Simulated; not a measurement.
# The 3-layer 1T-HfS2 (AA) between two gates

How do the bands of the 3-layer 1T-HfS2 (AA) follow a displacement field between two gates?

Calculated with an electronic-structure code; plane-wave DFT, PBE-D3(BJ), built-in PAW (set soft_1); PAW set soft_1.

## (1) The structure

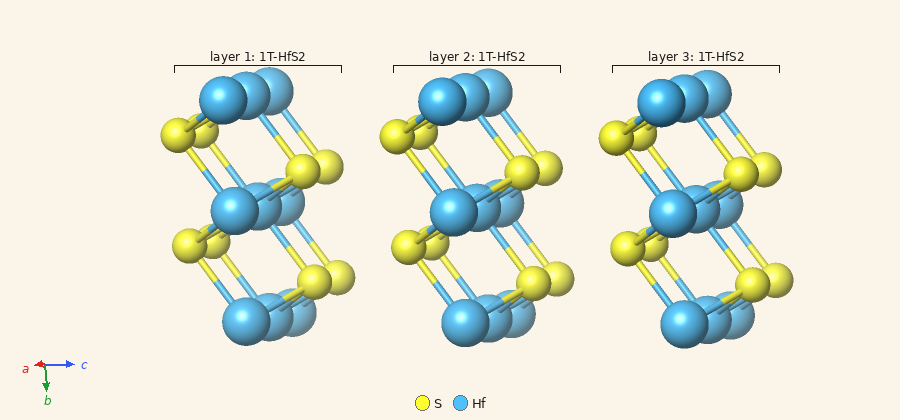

Start, viewed from the side, with the c axis across the page; sulfur yellow, hafnium blue. 2×2×1 cells are drawn. Some periodic images of atoms are drawn too.

The cell holds 9 atoms: 6 S and 3 Hf. Its edges and angles: a = 3.640 Å, b = 3.640 Å, c = 62.236 Å, α = 90.0°, β = 90.0°, γ = 120.0°. Regions: layer 1: 1T-HfS2, 3 atoms (2 S and 1 Hf); layer 2: 1T-HfS2, 3 atoms (2 S and 1 Hf); layer 3: 1T-HfS2, 3 atoms (2 S and 1 Hf). Vacuum lies along c.

## (2) Relaxing the slab

The starting cell is a guess, so the in-plane lattice and the atoms are relaxed first, with the slab cut off from its images along the normal.

Contents of input.yaml:

```yaml
crystal:
  lattice:
    - [3.64, 0.0, 0.0]
    - [-1.82, 3.1523324698, 0.0]
    - [0.0, 0.0, 62.2364775752]
  atoms:
    - { symbol: S, position: [0.6666666667, 0.3333333333, 0.3743785141] }
    - { symbol: Hf, position: [0.0, 0.0, 0.4001845954] }
    - { symbol: S, position: [0.3333333333, 0.6666666667, 0.4259906766] }
    - { symbol: S, position: [0.6666666667, 0.3333333333, 0.4741939188] }
    - { symbol: Hf, position: [0.0, 0.0, 0.5] }
    - { symbol: S, position: [0.3333333333, 0.6666666667, 0.5258060812] }
    - { symbol: S, position: [0.6666666667, 0.3333333333, 0.5740093234] }
    - { symbol: Hf, position: [0.0, 0.0, 0.5998154046] }
    - { symbol: S, position: [0.3333333333, 0.6666666667, 0.6256214859] }
  periodic: [true, true, false]
kpoints:
  mp_grid: { grid: [12, 12, 1] }
hamiltonian:
  xc: pbe
  dispersion: d3bj
  pseudopotentials: { kind: paw, paw: { folder: soft_1 } }
scf:
  occupations: { method: fermi_dirac, width: 0.05 }
  convergence: { dr2_threshold: 1.0e-09 }
relax:
  f_tol: 0.004
  max_steps: 90
  cell: {}
output:
  write_potential: true
  write_density: true
  volumetric_format: npy
```

On the command line:

```sh
$ dft run input.yaml --threads 4 --pin off --max-ram 8192MiB --backend cpu --events-out ev --progress --plain --runs-dir out
```

Numbers of over 12 decimals in the logs are rounded to 6 here.

What it wrote:

```text
Warning: relax.cell: scf.convergence.dr2_threshold = 1e-9 eV is looser than the 1.36938574477e-10 eV advised for a relaxation that steers and ends on the stress (1e-10 eV for each atom of the cell: 9, times the square of relax.cell.stress_2d_tol = 0.05 N/m over 25.6 Å (the atoms' height at the walk's start and 5 Å past either face), 1.950e-2 GPa, over a crystal's default 0.05). What an SCF threshold leaves in a stress goes as its square root, and in the free energy as the threshold itself, and one threshold admits the most on a small cell: [figures from the program's tests cut] Set scf.convergence.dr2_threshold to 1.36938574477e-10 eV or tighter. [rest of the remark cut]
Engine: dft, aarch64-unknown-linux-gnu
Pseudopotentials: kind: paw
Pseudopotential: S, paw, valence charge 6, recommended cutoff 420 eV (normal), soft_1/S.paw
Pseudopotential: Hf, paw, valence charge 26, recommended cutoff 420 eV (normal), soft_1/Hf.paw
Functional definition: PBE
  parameter kappa = 0.804
  parameter beta = 0.066725
  exchange = pbe_x(kappa = kappa, mu = beta*pi^2/3)
  correlation = pbe_c(beta = beta)
Crystal: 9 atoms, lattice volume = 714.132 Å³
Basis set: ecut = 420 eV, 13755 PW (Γ), exchange–correlation on 50×50×864 points (8 copies of the dense FFT grid, shifted against one another)
Bands: 69, of which v1, the nominal top of the filled ones, is band 57 counted from 1 (56 counted from 0)
Symmetry: 12 space group operations
Space group: P-3m1 (ITA 164), of the structure as read, at distance tolerance 8.9e-5 Å
k-points: 19 of 144
Non-local potential: S, projectors of the file, l = 0: 2, l = 1: 2, l = 2: 1
Non-local potential: Hf, projectors of the file, l = 0: 3, l = 1: 2, l = 2: 2, l = 3: 3
PAW form: soft (Blöchl's): semilocal exchange-correlation on the pseudo side does not see the compensation charge
PAW one-centre angular grid: S, 110 points (default); XC on 64 Gauss nodes
PAW one-centre angular grid: Hf, 590 points (default); XC on 64 Gauss nodes
Initial density: superposition of atomic densities (neutral atoms: chi_scale 0, normalization atom)
Initial wavefunctions: pseudopotential atomic-orbital guess
Functional: x = pbe(κ = 0.804, μ = 0.219515), c = pbe(β = 0.066725)
SCF iter   1: F=—  HF=-52597.706239 eV  |F-HF|=—  |Δ(HF+E_count)|=         —  Δρ=2.86e-2  dr2=1.11e1  ethr=3.10e-3  ⟨swp⟩=12.1  Hψ=7882  notcnv=0  defer=16
preconditioner: auto → Resta (q_TF=auto, 2.009 Å⁻¹)  ε∞=2.3  [insulator: Δε(μ)=1.831 eV  Ē_g=11.382 eV  σ=0.050 eV  W_gap=1.00  n_scr=68 (ndim 8)  ℏωp=13.2 eV  f_vac=0.693  D(μ)=0.00/eV (n_scr^D=0)  ε∞_Penn≈2.3  vacuum switching on, ρ_ref=9.4e-3 e/Å³]
SCF iter   2: F=—  HF=-52595.160776 eV  |F-HF|=—  |Δ(HF+E_count)|=    2.55e0  Δρ=1.23e-2  dr2=1.96e0  ethr=3.10e-3  ⟨swp⟩=4.4  Hψ=3152  notcnv=0  defer=66
SCF iter   3: F=—  HF=-52594.816827 eV  |F-HF|=—  |Δ(HF+E_count)|=   3.44e-1  Δρ=6.69e-3  dr2=3.14e-1  ethr=1.72e-3  ⟨swp⟩=4.2  Hψ=2854  notcnv=0  defer=66
SCF iter   4: F=—  HF=-52594.798179 eV  |F-HF|=—  |Δ(HF+E_count)|=   1.86e-2  Δρ=2.85e-3  dr2=4.17e-2  ethr=2.75e-4  ⟨swp⟩=3.6  Hψ=3033  notcnv=0  defer=66
SCF iter   5: F=—  HF=-52594.802351 eV  |F-HF|=—  |Δ(HF+E_count)|=   4.17e-3  Δρ=7.00e-4  dr2=3.61e-3  ethr=3.66e-5  ⟨swp⟩=2.9  Hψ=2533  notcnv=0  defer=66
SCF iter   6: F=—  HF=-52594.801957 eV  |F-HF|=—  |Δ(HF+E_count)|=   3.95e-4  Δρ=1.91e-4  dr2=5.29e-4  ethr=3.17e-6  ⟨swp⟩=3.2  Hψ=3039  notcnv=0  defer=66
SCF iter   7: F=—  HF=-52594.802075 eV  |F-HF|=—  |Δ(HF+E_count)|=   1.19e-4  Δρ=1.30e-4  dr2=1.02e-3  ethr=4.64e-7  ⟨swp⟩=3.1  Hψ=2439  notcnv=0  defer=66
SCF iter   8: F=—  HF=-52594.801994 eV  |F-HF|=—  |Δ(HF+E_count)|=   8.10e-5  Δρ=3.18e-5  dr2=1.64e-5  ethr=4.64e-7  ⟨swp⟩=2.4  Hψ=1594  notcnv=0  defer=66
SCF iter   9: F=—  HF=-52594.802107 eV  |F-HF|=—  |Δ(HF+E_count)|=   1.12e-4  Δρ=2.17e-5  dr2=2.46e-6  ethr=1.44e-8  ⟨swp⟩=3.2  Hψ=2821  notcnv=0  defer=66
SCF iter  10: F=—  HF=-52594.802367 eV  |F-HF|=—  |Δ(HF+E_count)|=   2.61e-4  Δρ=9.87e-6  dr2=1.91e-6  ethr=2.16e-9  ⟨swp⟩=2.9  Hψ=3034  notcnv=0  defer=66
SCF iter  11: F=—  HF=-52594.802367 eV  |F-HF|=—  |Δ(HF+E_count)|=   3.08e-8  Δρ=9.75e-6  dr2=6.58e-7  ethr=1.67e-9  ⟨swp⟩=2.6  Hψ=2466  notcnv=0  defer=66
SCF iter  12: F=—  HF=-52594.802367 eV  |F-HF|=—  |Δ(HF+E_count)|=   1.81e-7  Δρ=2.37e-6  dr2=2.89e-8  ethr=5.77e-10  ⟨swp⟩=3.2  Hψ=2871  notcnv=0  defer=66
SCF iter  13: F=—  HF=-52594.802367 eV  |F-HF|=—  |Δ(HF+E_count)|=   3.43e-9  Δρ=4.41e-7  dr2=1.95e-9  ethr=2.54e-11  ⟨swp⟩=3.0  Hψ=2776  notcnv=0  defer=66
SCF iter  14: F=-52594.802367 eV  HF=-52594.802367 eV  |F-HF|=3.14e-9  |Δ(HF+E_count)|=   2.23e-9  Δρ=3.22e-7  dr2=7.30e-10  ethr=1.00e-12  ⟨swp⟩=12.5  Hψ=11688  notcnv=0
SCF 1 converged in 14 iterations: F = -52594.802367 eV  dr2 = 7.30e-10
  greatest PAW one-centre occupation: 0.999 electrons in one spin orbital (limit 2), on the Hf atom at site 7 (counted from 0), in its partial waves of l = 0
relax step   1: F+E_penalty+E_count = -52594.80236726 eV  Δ(F+E_penalty+E_count) = +0.000e0 eV  max|allowed force component| = 1.752e0 eV/Å  Δτ_max = 0.0000 Å  P = -12.615 N/m  Ω = 714.132 Å³  fix = [c, alpha, beta]  reactions: c -0.000 N/m  (14 SCF iters, accepted)
Crystal: 9 atoms, lattice volume = 702.526 Å³
Basis set: ecut = 420 eV, 13551 PW (Γ), exchange–correlation on 50×50×864 points (8 copies of the dense FFT grid, shifted against one another)
Initial density: handed on by an earlier stage of this run
Initial wavefunctions: those handed on with the density
iter 1 solved again at ethr=7.63e-4 eV; its pass at ethr=3.10e-3 eV (dr2=8.70e-1 eV) is discarded
SCF iter   1: F=—  HF=-52595.822542 eV  |F-HF|=—  |Δ(HF+E_count)|=         —  Δρ=6.20e-3  dr2=1.05e0  ethr=7.63e-4  ⟨swp⟩=3.2  Hψ=8633  notcnv=0
eigensolver tolerance schedule calibrated: the retry pair's looser diagonalisation under-reported the residual by θ = 0.17 (0.28/decade); ethr = c·dr2/N_el runs at the constant in force after the calibration composes with the one it found (an armed cap, an earlier calibration), c = 1.3e-2
preconditioner: auto → Resta (q_TF=auto, 2.015 Å⁻¹)  ε∞=2.3  [insulator: Δε(μ)=1.105 eV  Ē_g=11.763 eV  σ=0.050 eV  W_gap=1.00  n_scr=56 (ndim 8)  ℏωp=13.3 eV  f_vac=0.703  D(μ)=0.00/eV (n_scr^D=0)  ε∞_Penn≈2.3  vacuum switching on, ρ_ref=1.0e-2 e/Å³]
SCF iter   2: F=—  HF=-52595.609642 eV  |F-HF|=—  |Δ(HF+E_count)|=   2.13e-1  Δρ=2.76e-3  dr2=9.50e-2  ethr=1.20e-4  ⟨swp⟩=6.7  Hψ=4600  notcnv=0
SCF iter   3: F=—  HF=-52595.586181 eV  |F-HF|=—  |Δ(HF+E_count)|=   2.35e-2  Δρ=1.18e-3  dr2=1.08e-2  ethr=1.09e-5  ⟨swp⟩=4.4  Hψ=3944  notcnv=0  defer=6
[...]
SCF iter  11: F=-52595.692072 eV  HF=-52595.692072 eV  |F-HF|=1.03e-9  |Δ(HF+E_count)|=   4.14e-9  Δρ=3.00e-7  dr2=6.15e-10  ethr=1.00e-12  ⟨swp⟩=10.8  Hψ=13030  notcnv=0
SCF 3 converged in 11 iterations: F = -52595.692072 eV  dr2 = 6.15e-10
relax step   3: F+E_penalty+E_count = -52595.69207233 eV  Δ(F+E_penalty+E_count) = -1.075e-1 eV  max|allowed force component| = 7.381e-2 eV/Å  Δτ_max = 0.1914 Å  P = -0.911 N/m  Ω = 703.962 Å³  energy of the carried Pulay correction = +4.561e-4 eV  fix = [c, alpha, beta]  reactions: c -0.000 N/m  (11 SCF iters, accepted)
[...]
relax step   4: F+E_penalty+E_count = -52595.72027211 eV  Δ(F+E_penalty+E_count) = -2.820e-2 eV  max|allowed force component| = 6.673e-2 eV/Å  Δτ_max = 0.1941 Å  P = -0.164 N/m  Ω = 700.957 Å³  energy of the carried Pulay correction = +5.922e-4 eV  fix = [c, alpha, beta]  reactions: c -0.000 N/m  (12 SCF iters, accepted)
[...]
relax step   5: F+E_penalty+E_count = -52595.72348314 eV  Δ(F+E_penalty+E_count) = -3.211e-3 eV  max|allowed force component| = 2.278e-2 eV/Å  Δτ_max = 0.1393 Å  P = +0.063 N/m  Ω = 701.883 Å³  energy of the carried Pulay correction = +5.502e-4 eV  fix = [c, alpha, beta]  reactions: c +0.000 N/m  (12 SCF iters, accepted)
[...]
relax step   6: F+E_penalty+E_count = -52595.72448604 eV  Δ(F+E_penalty+E_count) = -1.003e-3 eV  max|allowed force component| = 6.130e-3 eV/Å  Δτ_max = 0.0274 Å  P = +0.000 N/m  Ω = 702.368 Å³  energy of the carried Pulay correction = +5.282e-4 eV  fix = [c, alpha, beta]  reactions: c +0.000 N/m  (10 SCF iters, accepted)
[...]
relax step   7: F+E_penalty+E_count = -52595.72465963 eV  Δ(F+E_penalty+E_count) = -1.736e-4 eV  max|allowed force component| = 1.161e-3 eV/Å  Δτ_max = 0.0170 Å  P = -0.008 N/m  Ω = 702.330 Å³  energy of the carried Pulay correction = +5.300e-4 eV  fix = [c, alpha, beta]  reactions: c -0.000 N/m  (10 SCF iters, accepted)
Initial wavefunctions: pseudopotential atomic-orbital guess (no wavefunctions were taken with the density)
iter 1 solved again at ethr=4.27e-7 eV; its pass at ethr=3.10e-3 eV (dr2=4.87e-4 eV) is discarded
SCF iter   1: F=—  HF=-52595.723623 eV  |F-HF|=—  |Δ(HF+E_count)|=         —  Δρ=8.91e-6  dr2=1.89e-7  ethr=4.27e-7  ⟨swp⟩=5.8  Hψ=14687  notcnv=0
eigensolver tolerance schedule: the retry pair's looser diagonalisation over-reported the residual by 2568.49 of it (diagonalisation noise at 0.55 of the residual, at the tolerance the schedule requests for it); recorded, not acted on — ethr = c·dr2/N_el stays at c = 1.0e-1
SCF iter   2: F=—  HF=-52595.724020 eV  |F-HF|=—  |Δ(HF+E_count)|=   3.97e-4  Δρ=6.28e-6  dr2=1.67e-7  ethr=1.66e-10  ⟨swp⟩=5.7  Hψ=5220  notcnv=0
SCF iter   3: F=—  HF=-52595.724020 eV  |F-HF|=—  |Δ(HF+E_count)|=   6.99e-9  Δρ=2.95e-6  dr2=1.92e-8  ethr=1.47e-10  ⟨swp⟩=2.5  Hψ=2566  notcnv=0
SCF iter   4: F=—  HF=-52595.724020 eV  |F-HF|=—  |Δ(HF+E_count)|=   2.47e-8  Δρ=9.52e-7  dr2=3.10e-8  ethr=1.69e-11  ⟨swp⟩=4.1  Hψ=3493  notcnv=0
SCF iter   5: F=—  HF=-52595.724020 eV  |F-HF|=—  |Δ(HF+E_count)|=   3.27e-9  Δρ=3.82e-7  dr2=1.54e-9  ethr=1.69e-11  ⟨swp⟩=2.2  Hψ=1552  notcnv=0
SCF iter   6: F=-52595.724020 eV  HF=-52595.724020 eV  |F-HF|=9.46e-11  |Δ(HF+E_count)|=  4.51e-10  Δρ=2.20e-7  dr2=6.41e-10  ethr=1.00e-12  ⟨swp⟩=19.6  Hψ=12647  notcnv=0
SCF 8 converged in 6 iterations: F = -52595.724020 eV  dr2 = 6.41e-10
relax step   8: F+E_penalty+E_count = -52595.72401985 eV  Δ(F+E_penalty+E_count) = +6.398e-4 eV  max|allowed force component| = 9.793e-4 eV/Å  Δτ_max = 0.0000 Å  P = +0.001 N/m  Ω = 702.330 Å³  fix = [c, alpha, beta]  reactions: c +0.000 N/m  stress off target by 6.49e-4 N/m on what of the cell is left free  SCF on the basis re-selected at this cell (its energy is not comparable with the rows above)  (6 SCF iters)
basis re-selected at this cell: Δ(F+E_penalty+E_count) = +6.398e-4 eV, ΔP = +0.009 N/m vs the last step (what re-selecting the basis moved, of the pressure what is left beyond the Pulay correction that the steps carried, after the strain that the cell walked since its last selection, with what the two solves' SCF thresholds leave and, on support functions, any second-order correction that the steps lacked; it is no m [...]
WARN: The output density's exchange-correlation potential varies sharply where the density is thin. Do not read a vacuum level from v_tot or v_xc, or from such a field of the output density. On a cell that repeats whose density bears no net charge and no dipole along the vacuum's axis use v_es (v_loc + v_h of the components); under efield.dipole_correction with no amplitude use v_es + v_field, which holds any externa [...]
SCF converged after 6 iterations
Free energy (F): -52595.724020 eV
Harris-Foulkes:  -52595.724020 eV  (|F-HF|=9.46e-11)
Internal energy: -52595.724018 eV  (E = F + TS)
E sigma→0 (E₀):  -52595.724019 eV
Entropy (-TS):   -0.000002 eV (-0.000 meV/atom)
Fermi energy:    -5.769044 eV
--- Per-component energies (eV) ---
  E_band       = -2370.343442
  E_kinetic    = 1850.061526
  E_local      = -1070660.812170  (includes V_loc(G=0)·N_el)
  E_nonlocal   = 390.254077
  E_hartree    = 533773.295664
  E_xc         = -1332.325981
  E_vxc        = -1259.535590  (∫ρ·V_xc dr)
  E_paw        = -26744.607467  (= ΣΔE_a)
  E_vpaw       = -236.889360  (= ΣTr[D̂ρ^β])
  E_aug_tail   = 0.000245  (compensation charges beyond the density's cutoff)
  E_ewald      = 510131.116925
  E_disp       = -2.706835  (pairwise vdW)
  E_smearing   = -0.000002  (= −TS)
  E_closure    = -0.000000  (closes the sum)
  Σ components = -52595.724020   (vs F -52595.724020, Δ=0.00e0)
--- Forces (eV/Å), atoms counted from 1 ---
  atom   1  S     -0.00000000     0.00000000     0.00003864
  atom   2  Hf     0.00000000    -0.00000000     0.00003556
  atom   3  S      0.00000000    -0.00000000    -0.00078175
  atom   4  S     -0.00000000     0.00000000     0.00097931
  atom   5  Hf     0.00000000     0.00000000     0.00000000
  atom   6  S      0.00000000    -0.00000000    -0.00097931
  atom   7  S     -0.00000000     0.00000000     0.00078175
  atom   8  Hf    -0.00000000     0.00000000    -0.00003556
  atom   9  S      0.00000000    -0.00000000    -0.00003864
  max |Σ_I F_I| component: 1.85e-17 eV/Å
--- 2D stress c σ (N/m, compression-positive) ---
        0.000649       0.000000      -0.000000
        0.000000       0.000649      -0.000000
       -0.000000      -0.000000       0.000000
  P = ½ c Tr σ = 0.0006 N/m
--- Band table (eV; the first three rows and the last of 19) ---
  k-point 0: bands = [... 53 lower, -6.3544, -6.3544, -6.3073, -6.3073, -4.3116, -4.3116, -4.2824, -4.2824, ... 8 higher]
  k-point 1: bands = [... 53 lower, -6.6493, -6.5578, -6.5001, -6.3971, -4.2936, -4.2597, -4.2433, -4.0575, ... 8 higher]
  k-point 2: bands = [... 53 lower, -6.9429, -6.8743, -6.8091, -6.4378, -4.4553, -4.4295, -4.4208, -3.5233, ... 8 higher]
  k-point 18: bands = [... 53 lower, -8.1868, -8.1266, -8.1266, -7.9732, -3.5968, -3.5064, -3.4414, -2.8982, ... 8 higher]
  the weakly bound empty levels are not read free of the cell's end (no_gap_told)
--- Relaxed structure (7 steps of the walk, 7 accepted, 1 SCFs on fresh bases) ---
  F+E_penalty+E_count = -52595.72401985 eV   max|allowed force component| = 9.793e-4 eV/Å   (the final SCF, on the basis selected at the relaxed cell)
  cell:  # Å, volume = 702.3296 Å³
    - [3.609796, 0, 0]
    - [-1.804898, 3.126175, 0]
    - [0, 0, 62.2364775752]
  atoms:
    - { symbol: S, position: [0.666667, 0.333333, 0.383717] }
    - { symbol: Hf, position: [-4.412581727457448e-18, 0, 0.407158] }
    - { symbol: S, position: [0.333333, 0.666667, 0.430547] }
    - { symbol: S, position: [0.666667, 0.333333, 0.476621] }
    - { symbol: Hf, position: [0, 0, 0.500000] }
    - { symbol: S, position: [0.333333, 0.666667, 0.523379] }
    - { symbol: S, position: [0.666667, 0.333333, 0.569453] }
    - { symbol: Hf, position: [4.412581727457444e-18, 0, 0.592842] }
    - { symbol: S, position: [0.333333, 0.666667, 0.616283] }
```

Elapsed: 2.5 min, on 4 threads of Arm Neoverse V1, shared host; peak memory 1.8 GiB.

The steps of the relaxation:

| step | energy less that of the first step (eV) | largest force component (eV/Å) | volume (Å³) |
| --- | --- | --- | --- |
| 1 | 0.0000 | 1.7516 | 714.13 |
| 2 | -0.7822 | 0.6144 | 702.53 |
| 3 | -0.8897 | 0.0738 | 703.96 |
| 4 | -0.9179 | 0.0667 | 700.96 |
| 5 | -0.9211 | 0.0228 | 701.88 |
| 6 | -0.9221 | 0.0061 | 702.37 |
| 7 | -0.9223 | 0.0012 | 702.33 |
| 8* | -0.9217 | 0.0010 | 702.33 |

Relaxation steps marked * repeat the geometry before them on a plane-wave basis chosen anew for their cell, so energy and pressure can jump there.

The run keeps the 12 symmetry operations that it works with, so distortions that break them were not tested.

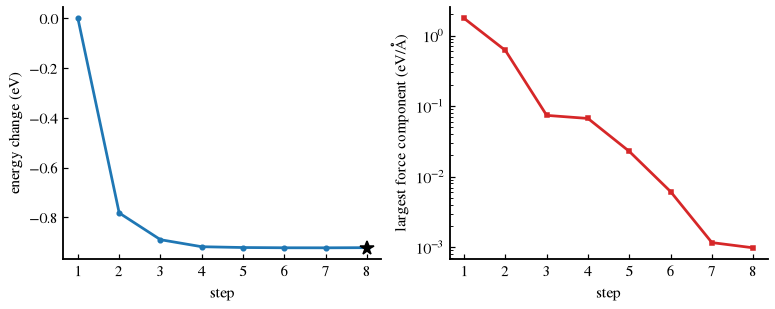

Energy and largest force along the relaxation. Stars mark steps on a basis chosen anew.

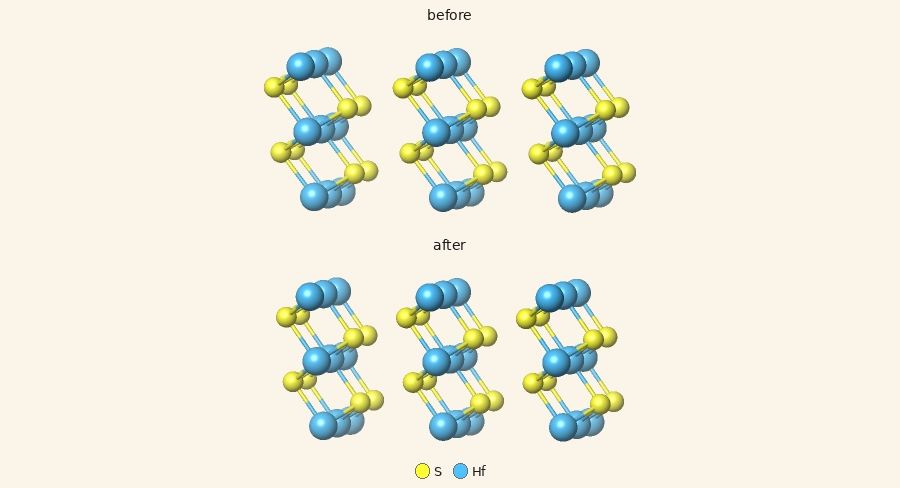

The structure before and after the relaxation, drawn at the same scale.

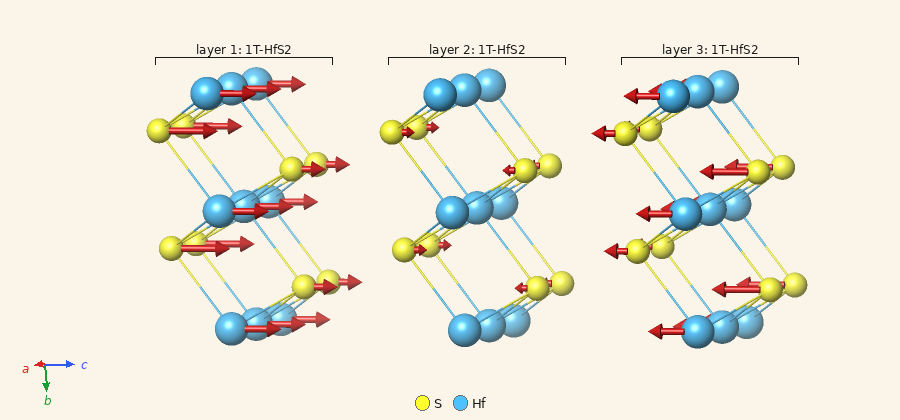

Displacements in the relaxation, exaggerated, measured against the changing cell; the longest in the cell stands for 0.58 Å. 2×2×1 cells are drawn. Some periodic images of atoms are drawn too.

| cell as run | before | after | change |
| --- | --- | --- | --- |
| a (Å) | 3.640 | 3.610 | -0.8 % |
| b (Å) | 3.640 | 3.610 | -0.8 % |

The atoms that moved most (Å, along periodic axes as changes of fractional coordinates times the final cell, across vacuum about the mean position):

| atom | dx | dy | dz | length |
| --- | --- | --- | --- | --- |
| S9 | 0.000 | 0.000 | -0.581 | 0.581 |
| S1 | 0.000 | 0.000 | 0.581 | 0.581 |
| Hf2 | 0.000 | 0.000 | 0.434 | 0.434 |
| Hf8 | 0.000 | 0.000 | -0.434 | 0.434 |
| S7 | 0.000 | 0.000 | -0.284 | 0.284 |
| S3 | 0.000 | 0.000 | 0.284 | 0.284 |
| S6 | 0.000 | 0.000 | -0.151 | 0.151 |
| S4 | 0.000 | 0.000 | 0.151 | 0.151 |

The relaxed structure:

```cif
data_structure
_symmetry_space_group_name_H-M 'P 1'
_symmetry_Int_Tables_number 1
_cell_length_a 3.6098
_cell_length_b 3.6098
_cell_length_c 62.2365
_cell_angle_alpha 90.000
_cell_angle_beta 90.000
_cell_angle_gamma 120.000
_cell_volume 702.33
loop_
_atom_site_label
_atom_site_type_symbol
_atom_site_fract_x
_atom_site_fract_y
_atom_site_fract_z
_atom_site_occupancy
S1 S 0.66667 0.33333 0.38372 1
Hf2 Hf 0.00000 0.00000 0.40716 1
S3 S 0.33333 0.66667 0.43055 1
S4 S 0.66667 0.33333 0.47662 1
Hf5 Hf 0.00000 0.00000 0.50000 1
S6 S 0.33333 0.66667 0.52338 1
S7 S 0.66667 0.33333 0.56945 1
Hf8 Hf 0.00000 0.00000 0.59284 1
S9 S 0.33333 0.66667 0.61628 1
```

The lattice constant a goes from 3.640 to 3.610 Å.

[end of part 1 of 3]

[Logs are printed without paths, hosts, clocks, repeated set-up lines and the standing remarks that a program may print on its own settings, such as how far it seeks lower states.]

[Hosts, paths, dates, database ids (printed as entryN), source tags and the programs' standing remarks are cut or masked in the printed files.]

[Maps of the electrostatic potential energy from the program leave out the sawtooth potential of an applied field or a dipole correction, so their vacuum need not be flat; planar profiles and work functions include it.]
